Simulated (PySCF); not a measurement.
C6H6FNO2 (SMILES COc1cc(F)cc[n+]1[O-])

Input

```
{"job": {"kind": "nmr", "xc": "PBE0", "basis": "pcSseg-1"}, "charge": 0, "multiplicity": 1}
C      2.091112     0.753129     1.586065
O      1.612739     0.740170     0.245623
C      0.433510     0.229891    -0.122243
C      0.141572     0.308570    -1.478370
C     -1.051788    -0.188909    -1.963497
F     -1.320527    -0.106281    -3.275121
C     -1.962720    -0.768786    -1.096646
C     -1.629435    -0.823691     0.234218
N     -0.466960    -0.344403     0.736808
O     -0.247930    -0.441229     1.981600
H      2.202203    -0.254848     1.983349
H      3.065211     1.236007     1.516226
H      1.436682     1.326217     2.241478
H      0.865798     0.764194    -2.132283
H     -2.899978    -1.163739    -1.448800
H     -2.277088    -1.257349     0.980185
```

Command:

```sh
OMP_NUM_THREADS=1 python probes_run.py task.json out
```

Geometry: GFN2-xTB.

These are results of PBE0/pcSseg-1, SCF density, gas phase, non-relativistic in PySCF 2.14.0, not measurements.

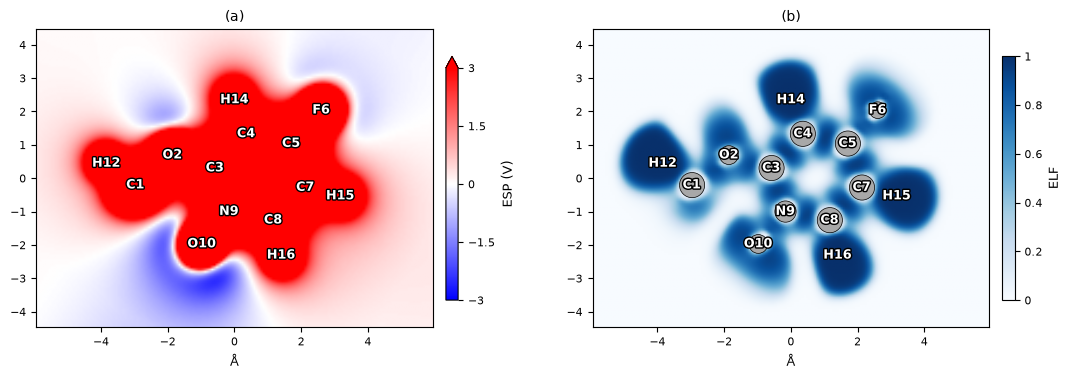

Figure 1. (a) molecular electrostatic potential; (b) electron localisation function on the plane of atoms C4, C5 and C7. Grey discs cover the atomic cores in the ELF map.

Question: Read the bonding off the picture.

Answer: The section cuts through C, O, F, N and H sites.
N–O (1.27 Å): the ELF peaks at about 0.85 between the atoms; a covalent bond.
C–O (1.34 Å): the ELF peaks at about 0.90 between the atoms; a shared but strongly polarised pair.
C–F (1.34 Å): the ELF peaks at about 0.85 between the atoms; a shared but strongly polarised pair.
C–N (1.35 Å): the ELF peaks at about 0.95 between the atoms, as expected for a covalent bond.
C–C (1.37 Å): the ELF peaks at about 0.95 between the atoms: localised, covalent bonding.
The ELF also peaks beside O10, O2 and F6, away from the bonds: lone-pair regions.
In this plane, outside the dense part of the molecule, the potential is most negative (−2.5 V) near O10.

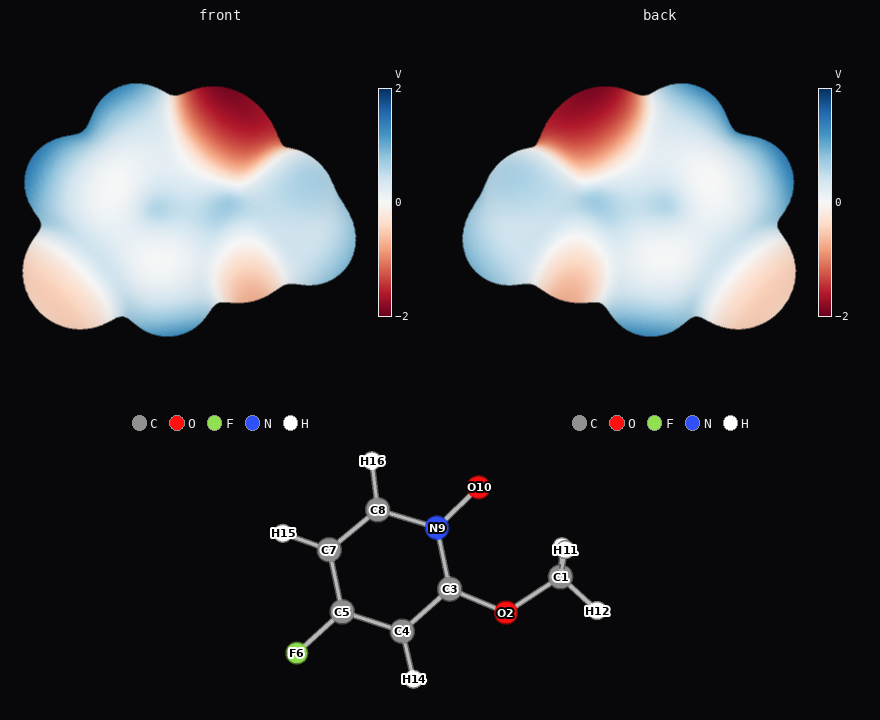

Figure 2. The molecular electrostatic potential painted on the density surface at 0.002 e/bohr³, seen from the front and from behind; red is negative and blue positive. The bare structure is drawn below in the same view.

Question: Describe the electrostatic potential map.

Answer: The most negative region (about −1.9 V) lies over O10, the most positive (about +1.4 V) over H15. O10 is a likely acceptor of a hydrogen bond.

Question: How polar is the molecule by this calculation?

Answer: Its dipole moment is 0.90 D.

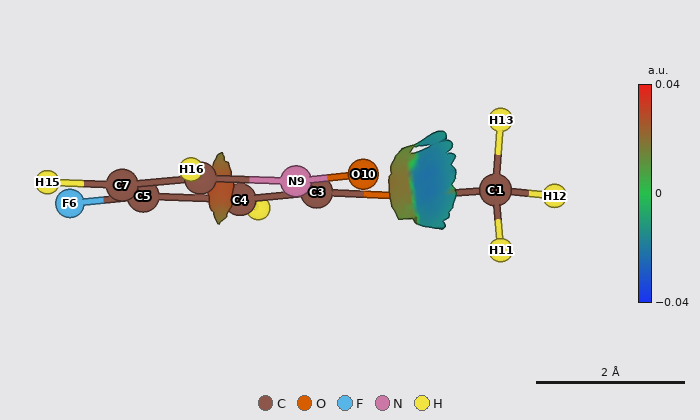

Figure 3. Non-covalent interaction (NCI) plot: the surface where the reduced density gradient is 0.5, for densities under 0.05 a.u., coloured by sign(λ₂)ρ; seen from one side.

Question: Identify the weak interactions.

Answer:
- C1···O10 (2.7 Å): a weak contact, attractive (blue-green) on one side and crowded (olive to red) on the other
- Inside the ring or cage of C3, C4, C5, C7, C8 and N9: steric crowding (red)

Time and hardware: the PBE0/pcSseg-1 NMR shielding run behind this (16 atoms in its input) needed 46 s of wall time on one thread of Intel Xeon Platinum 8488C, with a peak memory of 0.89 GiB. The host was shared with other jobs.
